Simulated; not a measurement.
**Pt(111) / 3 × (3 Ag(111), 3 Pt(111)) / Pt(111): do interface resistances add?**

Wanted: transmission through repeats of Pt(111) / 3 × (3 Ag(111), 3 Pt(111)) / Pt(111).

Program: an electronic-structure code. Level of theory: plane-wave DFT, PBE, PAW files; ballistic transport by layer matching (Landauer), zero bias; PAW set soft_1. Results are calculated unless marked as measured.

## 1. The structure

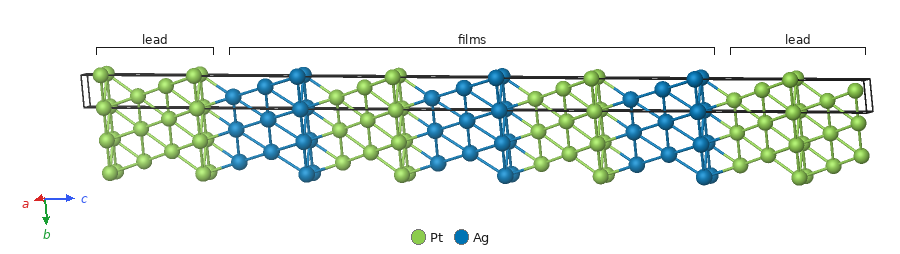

The starting structure, seen from the side, with the c axis across the page (platinum green, silver blue). 1×3×1 cells are drawn. Some periodic images of atoms are drawn too.

The cell holds 24 atoms: 15 Pt and 9 Ag. Cell: a = 2.773 Å, b = 2.773 Å, c = 57.014 Å, α = 90.0°, β = 90.0°, γ = 120.0°. It derives from Pt and Ag. Regions: lead, 9 atoms (9 Pt); films, 15 atoms (9 Ag and 6 Pt). The structure is stacked along c, and the current runs across the ab planes.

## 2. With 3 films

The film is laid into the lead at the lead's in-plane lattice, and the cell closes on the lead's own image. The mesh across the current, 30×30, is finer than the density's, because channels open and close sharply across the zone. Energies from -1 to 1 eV in steps of 0.036 eV cover the slope of the Fermi function at 300 K, so the program can form a conductance.

Input file input.yaml:

```yaml
crystal:
  lattice:
    - [2.7731313745, 0.0, 0.0]
    - [-1.3865656872, 2.4016022183, 0.0]
    - [0.0, 0.0, 57.0137273029]
  atoms:
    - { symbol: Pt, position: [0.0, 0.0, 0.01985708] }
    - { symbol: Pt, position: [0.3333333333, 0.6666666667, 0.0595712399] }
    - { symbol: Pt, position: [0.6666666667, 0.3333333333, 0.0992853999] }
    - { symbol: Pt, position: [0.0, 0.0, 0.1389995598] }
    - { symbol: Ag, position: [0.3333333333, 0.6666666667, 0.1813170621] }
    - { symbol: Ag, position: [0.6666666667, 0.3333333333, 0.2262379066] }
    - { symbol: Ag, position: [0.0, 0.0, 0.2711587511] }
    - { symbol: Pt, position: [0.3333333333, 0.6666666667, 0.3134762534] }
    - { symbol: Pt, position: [0.6666666667, 0.3333333333, 0.3531904133] }
    - { symbol: Pt, position: [0.0, 0.0, 0.3929045733] }
    - { symbol: Ag, position: [0.3333333333, 0.6666666667, 0.4352220755] }
    - { symbol: Ag, position: [0.6666666667, 0.3333333333, 0.48014292] }
    - { symbol: Ag, position: [0.0, 0.0, 0.5250637645] }
    - { symbol: Pt, position: [0.3333333333, 0.6666666667, 0.5673812668] }
    - { symbol: Pt, position: [0.6666666667, 0.3333333333, 0.6070954267] }
    - { symbol: Pt, position: [0.0, 0.0, 0.6468095867] }
    - { symbol: Ag, position: [0.3333333333, 0.6666666667, 0.6891270889] }
    - { symbol: Ag, position: [0.6666666667, 0.3333333333, 0.7340479334] }
    - { symbol: Ag, position: [0.0, 0.0, 0.778968778] }
    - { symbol: Pt, position: [0.3333333333, 0.6666666667, 0.8212862802] }
    - { symbol: Pt, position: [0.6666666667, 0.3333333333, 0.8610004402] }
    - { symbol: Pt, position: [0.0, 0.0, 0.9007146001] }
    - { symbol: Pt, position: [0.3333333333, 0.6666666667, 0.9404287601] }
    - { symbol: Pt, position: [0.6666666667, 0.3333333333, 0.98014292] }
kpoints:
  mp_grid: { grid: [15, 15, 1] }
hamiltonian:
  xc: pbe
  pseudopotentials: { kind: paw, paw: { folder: soft_1 } }
scf:
  occupations: { method: fermi_dirac, width: 0.1 }
output:
  transmission: { leads: [[0, 1]], kmesh: [30, 30], e_range: [-1.0, 1.0], de: 0.036 }
  write_potential: true
  write_density: true
  volumetric_format: npy
  elf: true
```

Launch:

```
$ dft run input.yaml --threads 4 --pin off --max-ram 8192MiB --backend cpu --events-out ev --progress --plain --runs-dir out
```

Numbers of over 12 decimals in the logs are rounded to 6 here.

The program printed:

```text
Engine: dft, aarch64-unknown-linux-gnu
Pseudopotentials: kind: paw
Pseudopotential: Pt, paw, valence charge 18, recommended cutoff 420 eV (normal), soft_1/Pt.paw
Pseudopotential: Ag, paw, valence charge 19, recommended cutoff 420 eV (normal), soft_1/Ag.paw
Functional definition: PBE
  parameter kappa = 0.804
  parameter beta = 0.066725
  exchange = pbe_x(kappa = kappa, mu = beta*pi^2/3)
  correlation = pbe_c(beta = beta)
Crystal: 24 atoms, lattice volume = 379.709 Å³
Basis set: ecut = 420 eV, 7463 PW (Γ)
Bands: 265, of which v1, the nominal top of the filled ones, is band 221 counted from 1 (220 counted from 0)
Symmetry: 12 space group operations
Space group: P-3m1 (ITA 164), of the structure as read, at distance tolerance 7.2e-5 Å
k-points: 27 of 225
Non-local potential: Pt, projectors of the file, l = 0: 3, l = 1: 2, l = 2: 2, l = 3: 1
Non-local potential: Ag, projectors of the file, l = 0: 3, l = 1: 2, l = 2: 2, l = 3: 1
PAW form: soft (Blöchl's): semilocal exchange-correlation on the pseudo side does not see the compensation charge
PAW one-centre angular grid: Pt, 590 points (default); XC on 64 Gauss nodes
PAW one-centre angular grid: Ag, 590 points (default); XC on 64 Gauss nodes
Initial density: superposition of atomic densities (chi_scale 0.1, normalization cell, long waves of neutral atoms (reshape's long-wave potential 47.98 eV rms, cloud 2.81 Å wide))
Initial wavefunctions: pseudopotential atomic-orbital guess
Functional: x = pbe(κ = 0.804, μ = 0.219515), c = pbe(β = 0.066725)
SCF iter   1: F=—  HF=-256205.090435 eV  |F-HF|=—  |Δ(HF+E_count)|=         —  Δρ=1.25e-1  dr2=8.38e2  ethr=3.10e-3  ⟨swp⟩=4.4  Hψ=21179  notcnv=0  defer=285
preconditioner: auto → Kerker (q_TF=auto, 2.797 Å⁻¹)  [metal: Δε(μ)=0.014 eV  Ē_g=9.827 eV  σ=0.100 eV  W_gap=0.03  n_scr=152 (ndim 8)  ℏωp=30.1 eV  f_vac=0.000  D(μ)=17.65/eV (n_scr^D=190)]
SCF iter   2: F=—  HF=-256191.695240 eV  |F-HF|=—  |Δ(HF+E_count)|=    1.34e1  Δρ=6.45e-2  dr2=2.87e2  ethr=3.10e-3  ⟨swp⟩=2.0  Hψ=10928  notcnv=0  defer=591
SCF iter   3: F=—  HF=-256186.426253 eV  |F-HF|=—  |Δ(HF+E_count)|=    5.27e0  Δρ=1.86e-2  dr2=7.75e1  ethr=3.10e-3  ⟨swp⟩=2.3  Hψ=11209  notcnv=0  defer=613
SCF iter   4: F=—  HF=-256186.137101 eV  |F-HF|=—  |Δ(HF+E_count)|=   2.89e-1  Δρ=6.04e-3  dr2=5.77e0  ethr=3.10e-3  ⟨swp⟩=1.0  Hψ=8235  notcnv=0  defer=613
SCF iter   5: F=—  HF=-256185.964674 eV  |F-HF|=—  |Δ(HF+E_count)|=   1.72e-1  Δρ=2.63e-3  dr2=2.12e0  ethr=1.31e-3  ⟨swp⟩=1.1  Hψ=6481  notcnv=0  defer=618
SCF iter   6: F=—  HF=-256185.920161 eV  |F-HF|=—  |Δ(HF+E_count)|=   4.45e-2  Δρ=1.34e-3  dr2=6.97e-1  ethr=4.81e-4  ⟨swp⟩=1.1  Hψ=7229  notcnv=0  defer=632
SCF iter   7: F=—  HF=-256185.918827 eV  |F-HF|=—  |Δ(HF+E_count)|=   1.33e-3  Δρ=5.95e-4  dr2=1.17e-1  ethr=1.58e-4  ⟨swp⟩=1.0  Hψ=7502  notcnv=0  defer=670
SCF iter   8: F=—  HF=-256185.918633 eV  |F-HF|=—  |Δ(HF+E_count)|=   1.94e-4  Δρ=1.64e-4  dr2=1.34e-2  ethr=2.66e-5  ⟨swp⟩=1.0  Hψ=6471  notcnv=0  defer=670
SCF iter   9: F=—  HF=-256185.918602 eV  |F-HF|=—  |Δ(HF+E_count)|=   3.05e-5  Δρ=6.40e-5  dr2=2.25e-3  ethr=3.04e-6  ⟨swp⟩=1.0  Hψ=6471  notcnv=0  defer=670
SCF iter  10: F=—  HF=-256185.918609 eV  |F-HF|=—  |Δ(HF+E_count)|=   6.58e-6  Δρ=1.23e-5  dr2=3.73e-5  ethr=5.10e-7  ⟨swp⟩=1.0  Hψ=6471  notcnv=0  defer=670
SCF iter  11: F=—  HF=-256185.919454 eV  |F-HF|=—  |Δ(HF+E_count)|=   8.46e-4  Δρ=3.94e-6  dr2=1.57e-6  ethr=8.45e-9  ⟨swp⟩=1.0  Hψ=6507  notcnv=0  defer=670
SCF iter  12: F=—  HF=-256185.919454 eV  |F-HF|=—  |Δ(HF+E_count)|=   1.07e-8  Δρ=1.33e-6  dr2=1.84e-7  ethr=3.57e-10  ⟨swp⟩=1.1  Hψ=6477  notcnv=0  defer=670
SCF iter  13: F=-256185.919454 eV  HF=-256185.919454 eV  |F-HF|=9.66e-9  |Δ(HF+E_count)|=   3.43e-9  Δρ=4.34e-7  dr2=9.88e-9  ethr=2.27e-11  ⟨swp⟩=9.6  Hψ=25353  notcnv=0
SCF 1 converged in 13 iterations: F = -256185.919454 eV  dr2 = 9.88e-9
  greatest PAW one-centre occupation: 1.001 electrons in one spin orbital (limit 2), on the Ag atom at site 16 (counted from 0), in its partial waves of l = 0
transmission: 847 of 8463 steps passed
transmission: 1693 of 8463 steps passed
[...]
transmission: 8463 of 8463 steps passed
SCF converged after 13 iterations
Free energy (F): -256185.919454 eV
Harris-Foulkes:  -256185.919454 eV  (|F-HF|=9.66e-9)
Internal energy: -256185.085128 eV  (E = F + TS)
E sigma→0 (E₀):  -256185.502291 eV
Entropy (-TS):   -0.834326 eV (-34.764 meV/atom)
Fermi energy:    20.820240 eV
--- Per-component energies (eV) ---
  E_band       = -4099.474189
  E_kinetic    = 13172.163471
  E_local      = -41816.612492  (includes V_loc(G=0)·N_el)
  E_nonlocal   = 3343.256806
  E_hartree    = 18176.662564
  E_xc         = -4921.733097
  E_vxc        = -5890.099387  (∫ρ·V_xc dr)
  E_paw        = -177855.576587  (= ΣΔE_a)
  E_vpaw       = -9261.529388  (= ΣTr[D̂ρ^β])
  E_aug_tail   = 0.020725  (compensation charges beyond the density's cutoff)
  E_ewald      = -66283.266519
  E_smearing   = -0.834326  (= −TS)
  E_closure    = -0.000000  (closes the sum)
  Σ components = -256185.919454   (vs F -256185.919454, Δ=0.00e0)
--- Band table (eV; the first three rows and the last of 27) ---
  k-point 0: bands = [... 217 lower, 19.2755, 19.2755, 19.5286, 19.5286, 19.7684, 19.7727, 19.7727, 19.7736, ... 40 higher]
  k-point 1: bands = [... 217 lower, 19.3037, 19.3322, 19.3430, 19.4302, 19.5550, 19.5792, 19.7386, 19.7839, ... 40 higher]
  k-point 2: bands = [... 217 lower, 19.3367, 19.3975, 19.4087, 19.6093, 19.7092, 19.7881, 19.7890, 19.8098, ... 40 higher]
  k-point 26: bands = [... 217 lower, 24.9162, 24.9292, 24.9292, 24.9460, 24.9460, 25.1213, 25.1825, 25.1903, ... 40 higher]
--- Transmission ---
  basis      : 61 plane waves across, 93 finite elements along
  points     : 91, standing for a mesh of 30 x 30
  filling    : by the input's occupations and mesh, since the crystals that have channels conduct as metals do. If one of these is a semiconductor, that mesh has misplaced its level
  energies   : 56 from -1.000000 to 0.980000 eV about the Fermi level, 0.036000 eV apart; the leads are filled to 0.000000 eV, and channels, transmission and decay are at 0.008000 eV
  crystal 0  : Pt1, at the sites [0, 1], period 2.2643 Å, over 20.38 Å; its Hamiltonian steps by up to 1.6 meV
    offset         : up to 0.0000 Å between an atom of the period and one for which it stands
    filled         : 17.7 meV over the level at which it is neutral
    channels       : 1.725556e0 a spin
    conductance    : 1.9987e15 S/m² at 300 K; may be off by some 0.0 % by where its bands' edges are placed, 2.9 % from the k-mesh, 2.7 % from the distance to neutral
    slowest decay  : 0.0694 /Å at (0.3333, 0.3000)
  junction   : crystal 0 to crystal 0, -0.70 to 54.05 Å
    transmission   : 4.229306e-1 a spin
    conductance    : 4.6156e14 S/m² at 300 K (5.3797e14 on every other point, 4.6198e14 on every other energy)
    error estimate : 0.1 % from the energy spacing and 1.7 % from band edges of the leads and from resonances (wavevectors taken as independent; lower de), 10.8 % from the k-mesh, 2.2 % from the steps of its leads' Hamiltonians or their offsets (lay more layers), 1.7 % from the distance to neutral
    resistance     : 1.6663e-3 Ω µm² beyond half of each lead's own
```

It took 6.6 min on 4 threads of Arm Neoverse V1, shared host; peak memory 3 GiB; 20 min of CPU time.

Numbers from this step:

```yaml
free_energy: -256185.9195 eV
energy_at_zero_smearing: -256185.5023 eV
fermi_energy: 20.82 eV
cell_area: 6.660 Å²
step_of_the_lead_s_potential: 1.6 meV
ballistic_conductance_of_the_lead: 2.00e15 S/m²
estimated_errors_of_the_lead_s_conductance: 0, 2.9, 2.7 % (band edges, k-mesh, distance from neutral)
lead_conductance_per_cell: 1.718 G₀
conductance_of_the_junction: 4.62e14 S/m²
junction_conductance_per_cell: 0.3967 G₀
estimated_errors_of_the_junction_s_conductance: 0.1, 1.7, 10.8, 2.2, 1.7 % (energy step, band edges, k-mesh, leads' steps, distance from neutral)
area_resistance_that_the_stack_adds_contact_term_taken_off_spin_by_spin: 1.666 fΩ m²
```

Per spin. The transmission, zone mean by energy, zero at the Fermi level:

```tsv
energy (eV)	transmission, zone mean
-1.000	0.355
-0.784	0.364
-0.604	0.418
-0.568	0.448
-0.460	0.402
-0.388	0.360
-0.208	0.371
0.008	0.423
0.152	0.441
0.188	0.402
0.404	0.412
0.584	0.440
0.800	0.455
```

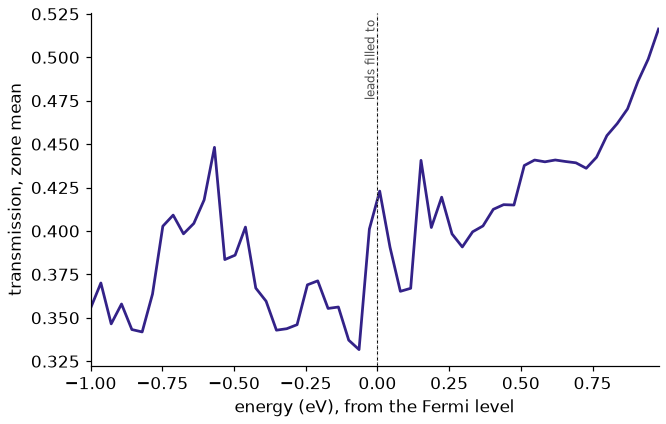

Transmission, zone mean, plotted against energy.

Per spin. Open channels, zone mean, lead against energy, zero at the Fermi level:

```tsv
energy (eV)	open channels, zone mean, lead
-1.000	1.59
-0.892	1.53
-0.784	1.6
-0.640	1.63
-0.532	1.77
-0.424	1.73
-0.316	1.85
-0.172	2.10
-0.064	1.86
0.008	1.73
0.044	1.58
0.152	1.34
0.296	1.06
0.404	0.883
0.512	0.623
0.620	0.657
0.764	0.723
0.872	0.683
0.980	0.697
```

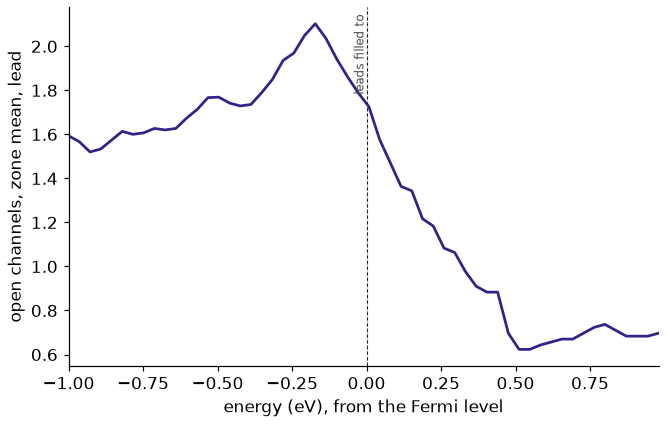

Open channels, zone mean, lead against energy.

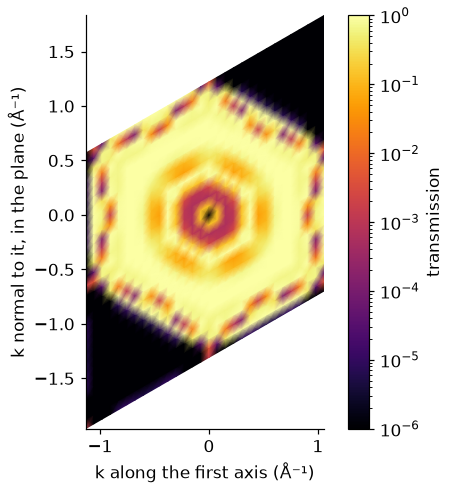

Transmission over k1 and k2. At 0.0080 eV from the Fermi level.

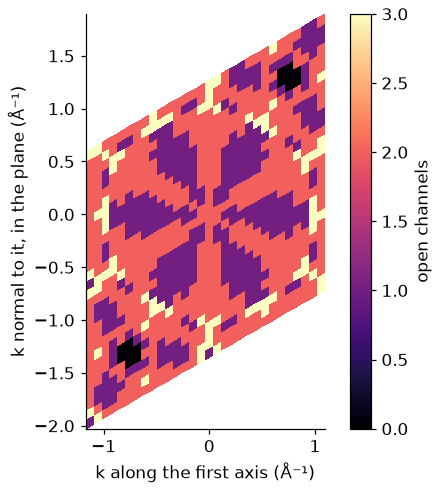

Open channels over k1 and k2. At 0.0080 eV from the Fermi level.

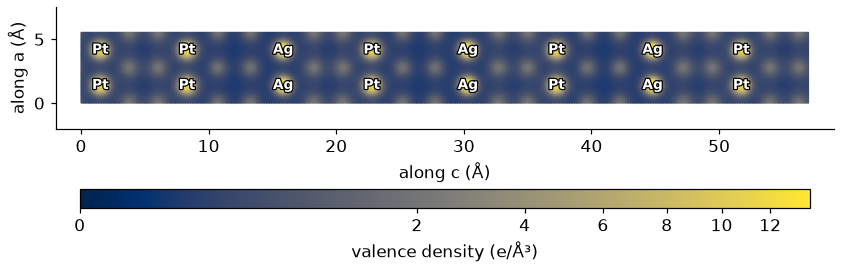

Valence density in the ca plane at fractional y = 0.000, with atoms of Pt and Ag within 0.2 Å of it. It is the smooth field of the valence electrons, not physical close to the nuclei. The map starts off the cell's origin, so that atoms lie inside it. The colour scale is stretched toward low values.

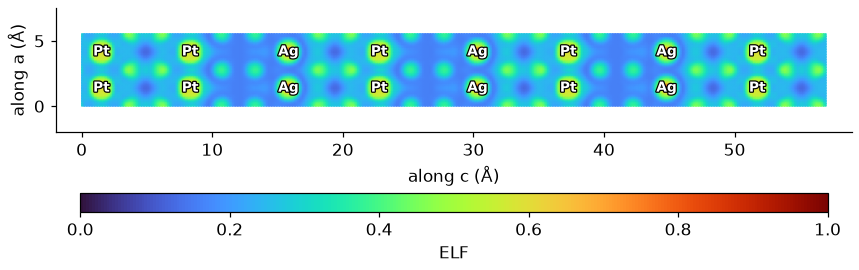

ELF in the ca plane at fractional y = 0.000, with atoms of Pt and Ag within 0.2 Å of it. It is the smooth field of the valence electrons, not physical close to the nuclei. The map starts off the cell's origin, so that atoms lie inside it.

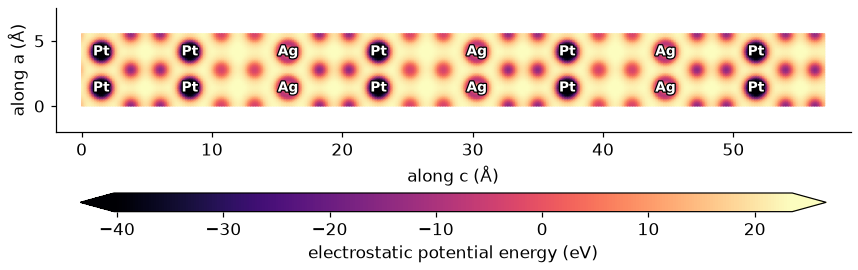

Electrostatic potential energy in the ca plane at fractional y = 0.000, with atoms of Pt and Ag within 0.2 Å of it. With pseudopotentials it is smooth inside the atoms' cores, unlike the true potential. The map starts off the cell's origin, so that atoms lie inside it.

The lead's potential steps by 1.6 meV from period to period, small in itself. The program estimates the junction's conductance to 11 % from the k-mesh, 1.7 % from the leads' distance from neutral and 2.2 % from their steps.

By hand: 1/G − 1/G_lead = 1/0.4616 − 1/1.999 = 1.67 fΩ m² with G in 10¹⁵ S/m².

## 3. With 4 films, bilayers 4

The stack now holds 4 films; the k-mesh follows the cell, and the energies span -0.27 to 0.27 eV.

System of this step: Pt(111) / 4 × (3 Ag(111), 3 Pt(111)) / Pt(111). The cell holds 30 atoms: 18 Pt and 12 Ag. Its edges and angles: a = 2.773 Å, b = 2.773 Å, c = 71.490 Å, α = 90.0°, β = 90.0°, γ = 120.0°. It derives from Pt and Ag. Regions: lead, 9 atoms (9 Pt); films, 21 atoms (12 Ag and 9 Pt). The structure is stacked along c, and the current runs across the ab planes.

Input file input.yaml:

```yaml
crystal:
  lattice:
    - [2.7731313745, 0.0, 0.0]
    - [-1.3865656872, 2.4016022183, 0.0]
    - [0.0, 0.0, 71.4897984992]
  atoms:
    - { symbol: Pt, position: [0.0, 0.0, 0.0158361915] }
    - { symbol: Pt, position: [0.3333333333, 0.6666666667, 0.0475085746] }
    - { symbol: Pt, position: [0.6666666667, 0.3333333333, 0.0791809577] }
    - { symbol: Pt, position: [0.0, 0.0, 0.1108533408] }
    - { symbol: Ag, position: [0.3333333333, 0.6666666667, 0.1446019117] }
    - { symbol: Ag, position: [0.6666666667, 0.3333333333, 0.1804266704] }
    - { symbol: Ag, position: [0.0, 0.0, 0.2162514291] }
    - { symbol: Pt, position: [0.3333333333, 0.6666666667, 0.25] }
    - { symbol: Pt, position: [0.6666666667, 0.3333333333, 0.2816723831] }
    - { symbol: Pt, position: [0.0, 0.0, 0.3133447662] }
    - { symbol: Ag, position: [0.3333333333, 0.6666666667, 0.3470933371] }
    - { symbol: Ag, position: [0.6666666667, 0.3333333333, 0.3829180958] }
    - { symbol: Ag, position: [0.0, 0.0, 0.4187428545] }
    - { symbol: Pt, position: [0.3333333333, 0.6666666667, 0.4524914254] }
    - { symbol: Pt, position: [0.6666666667, 0.3333333333, 0.4841638085] }
    - { symbol: Pt, position: [0.0, 0.0, 0.5158361915] }
    - { symbol: Ag, position: [0.3333333333, 0.6666666667, 0.5495847624] }
    - { symbol: Ag, position: [0.6666666667, 0.3333333333, 0.5854095211] }
    - { symbol: Ag, position: [0.0, 0.0, 0.6212342798] }
    - { symbol: Pt, position: [0.3333333333, 0.6666666667, 0.6549828507] }
    - { symbol: Pt, position: [0.6666666667, 0.3333333333, 0.6866552338] }
    - { symbol: Pt, position: [0.0, 0.0, 0.7183276169] }
    - { symbol: Ag, position: [0.3333333333, 0.6666666667, 0.7520761878] }
    - { symbol: Ag, position: [0.6666666667, 0.3333333333, 0.7879009465] }
    - { symbol: Ag, position: [0.0, 0.0, 0.8237257052] }
    - { symbol: Pt, position: [0.3333333333, 0.6666666667, 0.8574742761] }
    - { symbol: Pt, position: [0.6666666667, 0.3333333333, 0.8891466592] }
    - { symbol: Pt, position: [0.0, 0.0, 0.9208190423] }
    - { symbol: Pt, position: [0.3333333333, 0.6666666667, 0.9524914254] }
    - { symbol: Pt, position: [0.6666666667, 0.3333333333, 0.9841638085] }
kpoints:
  mp_grid: { grid: [15, 15, 1] }
hamiltonian:
  xc: pbe
  pseudopotentials: { kind: paw, paw: { folder: soft_1 } }
scf:
  occupations: { method: fermi_dirac, width: 0.1 }
output:
  transmission:
    leads: [[0, 1]]
    kmesh: [30, 30]
    e_range: [-0.27, 0.27]
    de: 0.036
  write_potential: true
  write_density: true
  volumetric_format: npy
```

The program printed:

```text
[...]
Crystal: 30 atoms, lattice volume = 476.119 Å³
Basis set: ecut = 420 eV, 9359 PW (Γ)
Bands: 332, of which v1, the nominal top of the filled ones, is band 276 counted from 1 (275 counted from 0)
Symmetry: 12 space group operations
[...]
k-points: 27 of 225
[...]
--- Transmission ---
  basis      : 61 plane waves across, 114 finite elements along
  points     : 91, standing for a mesh of 30 x 30
[...]
filled         : 17.8 meV over the level at which it is neutral
    channels       : 1.652222e0 a spin
[...]
slowest decay  : 0.0399 /Å at (0.3667, 0.2667)
  junction   : crystal 0 to crystal 0, -0.70 to 68.53 Å
    transmission   : 4.136262e-1 a spin
[...]
resistance     : 1.7765e-3 Ω µm² beyond half of each lead's own
[key lines of the parts left out:]
SCF converged after 14 iterations
Free energy (F): -316531.787575 eV
Fermi energy:    20.656145 eV
```

Elapsed: 7 min, on 4 threads; peak memory 4.6 GiB.

Numbers from this step:

```
free energy                                                                : -316531.7876 eV
energy at zero smearing                                                    : -316531.2866 eV
Fermi energy                                                               : 20.66 eV
lead conductance per cell                                                  : 1.717 G₀
conductance of the junction                                                : 4.39e14 S/m²
junction conductance per cell                                              : 0.3775 G₀
estimated errors of the junction's conductance                             : 1.6, 1.4, 12.3, 2.8, 2.3 % (energy step, band edges, k-mesh, leads' steps, distance from neutral)
area resistance that the stack adds (contact term taken off, spin by spin) : 1.777 fΩ m²
```

Per spin. Table of transmission, zone mean by energy, zero at the Fermi level:

```tsv
energy (eV)	transmission, zone mean
-0.270	0.326
-0.234	0.338
-0.198	0.352
-0.162	0.351
-0.126	0.322
-0.090	0.310
-0.054	0.337
-0.018	0.361
0.018	0.414
0.054	0.394
0.090	0.376
0.126	0.403
0.162	0.405
0.198	0.372
0.234	0.372
0.270	0.388
```

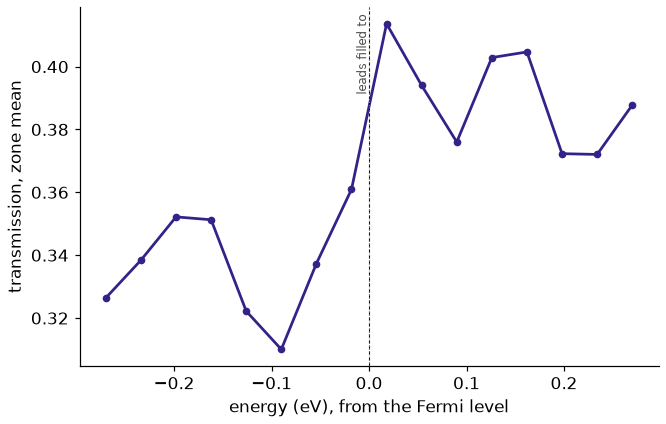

Transmission, zone mean against energy.

The conductance of the junction is 4.4e14 S/m², 4.9 % under the 4.6e14 S/m² of the last finished run, within the error estimates, leads' steps apart, of 11 and 12 %.

(Part 1 of 2 ends here.)

[Logs are printed without paths, hosts, clocks, repeated set-up lines and the standing remarks that a program may print on its own settings, such as how far it seeks lower states.]

[Hosts, paths, dates, database ids (printed as entryN), source tags and the programs' standing remarks are cut or masked in the printed files.]
